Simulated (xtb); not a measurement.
**C2H6Ga+ (SMILES [CH3][Ga+][CH3]) at GFN0-xTB**

Aim: the energy change on altering one bond length of C2H6Ga+ at GFN0-xTB, from 2 runs. 

The calculation is run with xtb 6.7.1.

1 further run of the same task is left out (set aside as unsound or not needed).

### 1 The structure to begin with

C2H6Ga+ has 9 atoms, charge +1, and is taken as a singlet. As SMILES, `[CH3][Ga+][CH3]`. Geometry: a GFN2-xTB relaxation, a rough one for these elements and not checked as a minimum.

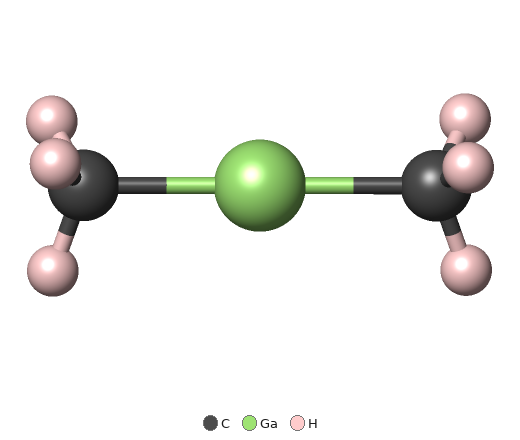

The structure, seen from a chosen angle (carbon dark grey, gallium green, hydrogen pink).

### 2 Energy and gradient at GFN0-xTB

File geom.xyz:

```xyz
9

C     -1.00395000     1.39539000    -1.13219000
Ga     0.00077000    -0.00104000    -0.00127000
C      1.00225000    -1.39561000     1.13326000
H     -1.88886000     0.92562000    -1.57498000
H     -0.33066000     1.75184000    -1.91912000
H     -1.30030000     2.22629000    -0.48299000
H      0.48290000    -2.35602000     1.04582000
H      2.02647000    -1.48336000     0.75481000
H      1.01138000    -1.06311000     2.17667000
```

On the command line:

```sh
xtb geom.xyz --grad --gfn 0 --json --chrg 1 -P 1 > geom.out 2> xtb.err
```

Output, cut to the lines that bear on the results:

```text
* xtb version 6.7.1
[...]
          :  # basis functions                  30          :
[...]
          :  # electrons                        16          :
[...]
 Zeroth order Hamiltonian       ...        0 min,  0.000 sec ( 12.870%)
[...]
         ::                     SUMMARY                     ::
         :::::::::::::::::::::::::::::::::::::::::::::::::::::
         :: total energy              -7.064805666450 Eh    ::
         :: gradient norm              0.017143764546 Eh/a0 ::
         :: HOMO-LUMO gap              2.767893927759 eV    ::
         ::.................................................::
         :: H0 energy                 -8.468741636948 Eh    ::
         :: repulsion energy           0.114412559170 Eh    ::
         :: electrostat energy         1.290602764086 Eh    ::
         :: -> Gsolv                   0.000000000000 Eh    ::
         ::    -> Gsasa                0.000000000000 Eh    ::
         ::    -> Gshift               0.000000000000 Eh    ::
         :: dispersion energy         -0.001079352757 Eh    ::
         :: short-range corr.          0.000000000000 Eh    ::
         :: add. restraining           0.000000000000 Eh    ::
         :: total charge               1.000000000000 e     ::
         :::::::::::::::::::::::::::::::::::::::::::::::::::::
[...]
         8        2.0000           -0.4136743             -11.2567 (HOMO)
         9                         -0.3119561              -8.4888 (LUMO)
[...]
     #   Z          covCN         q      C6AA      α(0)
     1   6 C        3.619    -0.546    38.027     8.985
     2  31 Ga       1.696     0.707   237.639    33.868
     3   6 C        3.619    -0.546    38.026     8.985
     4   1 H        0.924     0.231     0.954     1.527
     5   1 H        0.924     0.230     0.957     1.530
     6   1 H        0.924     0.231     0.955     1.528
     7   1 H        0.924     0.231     0.956     1.529
     8   1 H        0.924     0.231     0.956     1.529
     9   1 H        0.924     0.231     0.954     1.528
[...]
     #   Z sym  total        # sym  WBO       # sym  WBO       # sym  WBO
 ---------------------------------------------------------------------------
     1   6 C    3.904 --     4 H    0.956     6 H    0.956     5 H    0.956
                             2 Ga   0.813     3 C    0.218
     2  31 Ga   1.793 --     3 C    0.813     1 C    0.813
     3   6 C    3.904 --     9 H    0.956     7 H    0.956     8 H    0.956
                             2 Ga   0.813     1 C    0.218
     4   1 H    0.984 --     1 C    0.956
     5   1 H    0.984 --     1 C    0.956
     6   1 H    0.984 --     1 C    0.956
     7   1 H    0.984 --     3 C    0.956
     8   1 H    0.984 --     3 C    0.956
     9   1 H    0.984 --     3 C    0.956
 ---------------------------------------------------------------------------
[...]
          | TOTAL ENERGY               -7.064805666450 Eh   |
          | GRADIENT NORM               0.017143764546 Eh/α |
          | HOMO-LUMO GAP               2.767893927759 eV   |
           -------------------------------------------------
[...]
```

Standard error:

```text
normal termination of xtb
```

It took 0.025 s on 1 thread of Intel Xeon 6975P-C (Granite Rapids), shared host.

### 3 The distorted shape, same level

File start.xyz:

```xyz
9
C2H6Ga
C     -1.50629600     2.09358600    -1.69763500
Ga     0.00077000    -0.00104000    -0.00127000
C      1.00225000    -1.39561000     1.13326000
H     -2.39120600     1.62381600    -2.14042500
H     -0.83300600     2.45003600    -2.48456500
H     -1.80264600     2.92448600    -1.04843500
H      0.48290000    -2.35602000     1.04582000
H      2.02647000    -1.48336000     0.75481000
H      1.01138000    -1.06311000     2.17667000
```

On the command line:

```sh
xtb start.xyz --gfn 0 -c 1 --grad > start.out
```

Output, cut to the lines that bear on the results:

```text
* xtb version 6.7.1
[...]
          :  # basis functions                  30          :
[...]
          :  # electrons                        16          :
[...]
 Zeroth order Hamiltonian       ...        0 min,  0.000 sec ( 11.620%)
[...]
         ::                     SUMMARY                     ::
         :::::::::::::::::::::::::::::::::::::::::::::::::::::
         :: total energy              -7.037302288401 Eh    ::
         :: gradient norm              0.026585549412 Eh/a0 ::
         :: HOMO-LUMO gap              1.181321622928 eV    ::
         ::.................................................::
         :: H0 energy                 -8.422416812024 Eh    ::
         :: repulsion energy           0.111840147330 Eh    ::
         :: electrostat energy         1.274404026280 Eh    ::
         :: -> Gsolv                   0.000000000000 Eh    ::
         ::    -> Gsasa                0.000000000000 Eh    ::
         ::    -> Gshift               0.000000000000 Eh    ::
         :: dispersion energy         -0.001129649988 Eh    ::
         :: short-range corr.          0.000000000000 Eh    ::
         :: add. restraining           0.000000000000 Eh    ::
         :: total charge               1.000000000000 e     ::
         :::::::::::::::::::::::::::::::::::::::::::::::::::::
[...]
         8        2.0000           -0.4009215             -10.9096 (HOMO)
         9                         -0.3575087              -9.7283 (LUMO)
[...]
     #   Z          covCN         q      C6AA      α(0)
     1   6 C        2.777    -0.667    53.835    11.979
     2  31 Ga       0.853     0.698   391.569    48.407
     3   6 C        3.619    -0.563    38.629     9.056
     4   1 H        0.924     0.286     0.750     1.354
     5   1 H        0.924     0.286     0.752     1.356
     6   1 H        0.924     0.286     0.751     1.355
     7   1 H        0.924     0.225     0.983     1.550
     8   1 H        0.924     0.224     0.983     1.550
     9   1 H        0.924     0.225     0.981     1.549
[...]
          | TOTAL ENERGY               -7.037302288401 Eh   |
          | GRADIENT NORM               0.026585549412 Eh/α |
          | HOMO-LUMO GAP               1.181321622928 eV   |
           -------------------------------------------------
[...]
```

Standard error:

```text
normal termination of xtb
```

Run time: 0.025 s. Hardware: 1 thread of Intel Xeon 6975P-C (Granite Rapids), shared host.

### 4 Results

Level: GFN0-xTB.

```
                                                          quantity         value
                                         first shape: total energy   -7.06481 Eh
                                          first shape: HOMO energy     -11.26 eV
                                          first shape: LUMO energy      -8.49 eV
                                        first shape: HOMO–LUMO gap       2.77 eV
                                    first shape: dispersion energy  -2.83 kJ/mol
                             first shape: largest force on an atom    0.333 eV/Å
                       first shape: mean polarisability (D4 model)    61.0 bohr³
                                     distorted shape: total energy   -7.03730 Eh
                                      distorted shape: HOMO energy     -10.91 eV
                                      distorted shape: LUMO energy      -9.73 eV
                                    distorted shape: HOMO–LUMO gap       1.18 eV
                                distorted shape: dispersion energy  -2.97 kJ/mol
                         distorted shape: largest force on an atom    0.721 eV/Å
                   distorted shape: mean polarisability (D4 model)    78.2 bohr³
energy change with the C1–Ga2 bond stretched from 2.059 to 3.088 Å      0.748 eV
```

With the C1–Ga2 bond stretched from 2.059 to 3.088 Å the energy rises by 0.75 eV (17.3 kcal/mol). The first shape isn't relaxed at this level, so the change isn't measured from a minimum. The largest force (first shape) is 0.33 eV/Å: the shape isn't a stationary point for this species at this level.
